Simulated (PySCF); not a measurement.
# C5H7NO2Si: what the fields show

```csv
atom,x (Å),y (Å),z (Å)
C,-1.8461,1.2036,0.0904
O,-0.7173,0.5950,-0.4881
C,-0.4460,-0.7141,-0.0140
C,-1.3964,-1.6852,-0.4784
N,-2.1419,-2.4576,-0.8768
Si,1.3236,-1.0269,-0.7128
C,2.3848,0.2867,0.1019
C,1.8622,1.2876,0.7310
O,1.3457,2.1439,1.3180
H,-1.9255,2.1901,-0.3618
H,-2.7582,0.6308,-0.1115
H,-1.7219,1.3089,1.1754
H,-0.4464,-0.7381,1.0881
H,1.2586,-0.8776,-2.1659
H,1.7684,-2.3646,-0.3063
H,3.4489,0.2267,-0.0244
```

Geometry: GFN2-xTB.

Method: PBE0/pcSseg-1, SCF density, gas phase, non-relativistic (PySCF).

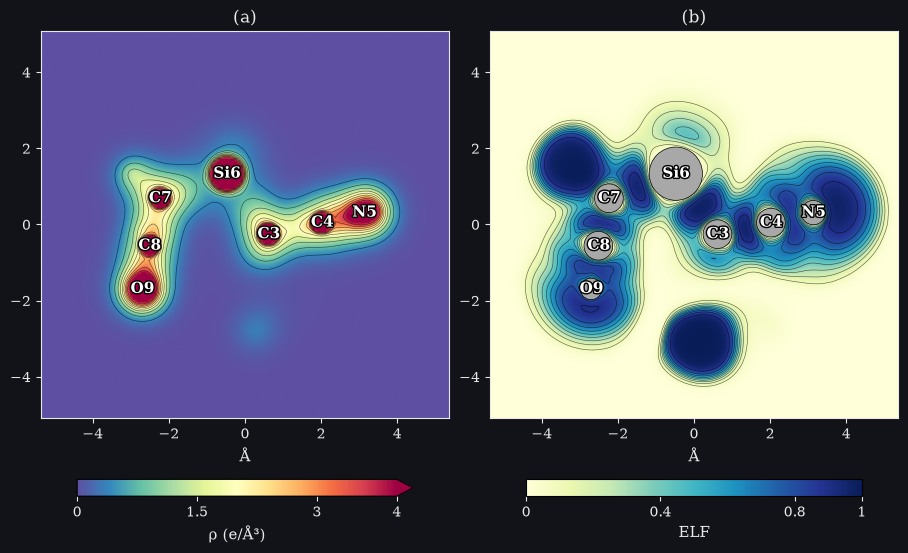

Figure 1. (a) electron density; (b) ELF on the plane of atoms C4, C3 and Si6. Grey discs cover the atomic cores in the ELF map.

Read the bonding off the picture.

Atoms in the plane: C, N, Si and O. C–N (1.15 Å): ρ is about 3.6 e/Å³ halfway; the ELF peaks at about 0.85 between the atoms; a multiple bond. C–O (1.16 Å): the density is about 3.6 e/Å³ at the midpoint; the ELF peaks at about 0.85 between the atoms; a multiple bond. C–C (1.29 Å): ρ at the midpoint is about 2.3 e/Å³; the ELF peaks at about 0.90 between the atoms: a multiple bond. C–Si (1.87 Å): ρ at the midpoint is about 0.88 e/Å³; the ELF peaks at about 0.95 between the atoms; a shared electron pair. C–C (1.44 Å): the density is about 1.9 e/Å³ at the midpoint; the ELF peaks at about 0.95 between the atoms: a covalent bond. The ELF also peaks beside O9 and N5, away from the bonds: lone-pair regions.

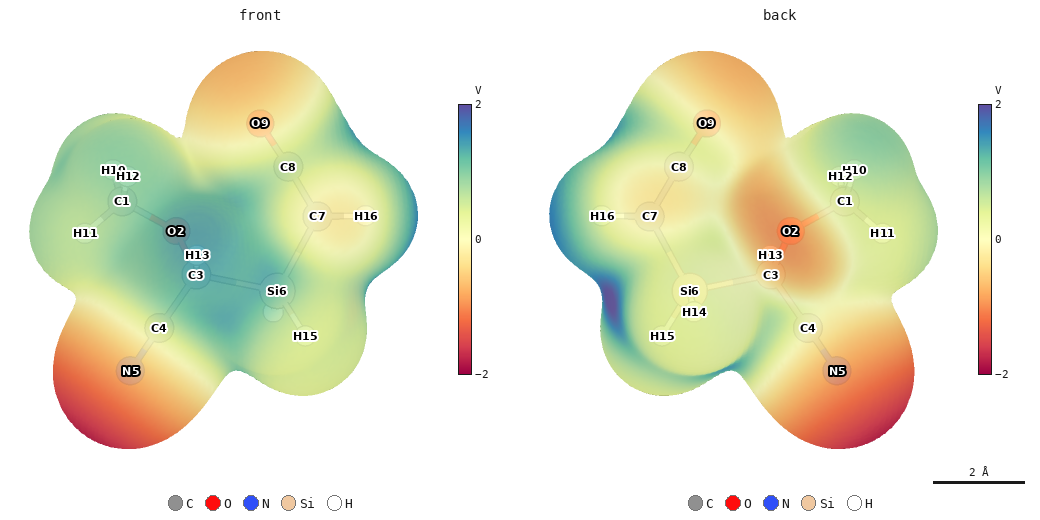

Figure 2. The electrostatic potential painted on the density surface at 0.002 e/bohr³, seen from the front and from behind; red is negative and blue positive.

Where is the surface potential most negative and most positive?

The most negative region (about −1.8 V) lies over N5, the most positive (about +1.9 V) over Si6. N5 is a likely acceptor of a hydrogen bond.

What dipole moment does the calculation give?

Its dipole moment is 2.94 D.

The PBE0/pcSseg-1 NMR shielding run behind this (16 atoms in its input) needed 71 s of wall time on one thread of Arm Neoverse N1, with a peak memory of 0.91 GiB. The host was shared with other jobs.
